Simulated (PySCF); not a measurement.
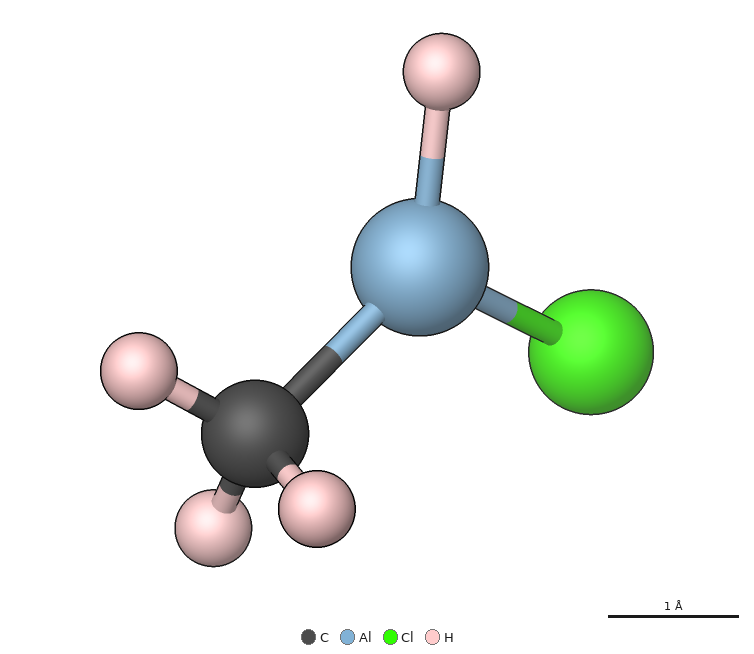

Ball-and-stick drawing of a structure.

Computed geometry: PBE0-D3(BJ)/def2-SVP optimisation. No frequency run is at hand to confirm it as a minimum.

### Give the formula.

CH₄AlCl, 7 atoms: 1 carbon, 4 hydrogen, 1 aluminium and 1 chlorine.

### How many sets of symmetry-equivalent atoms are there?

7: 1 C, 1 Al, 1 Cl, 1 H, 1 H, 1 H, 1 H.

### Give a SMILES string for it.

[CH3][AlH][Cl]

### How many bonds of each kind are drawn?

3 C–H, 1 C–Al, 1 Al–Cl, 1 Al–H.

### Give the symmetry (Schoenflies symbol).

C1.

Time and hardware: the PBE0-D3(BJ)/def2-SVP geometry optimisation behind this took 14 s of wall time on one thread of Arm Neoverse V1. Shared host.
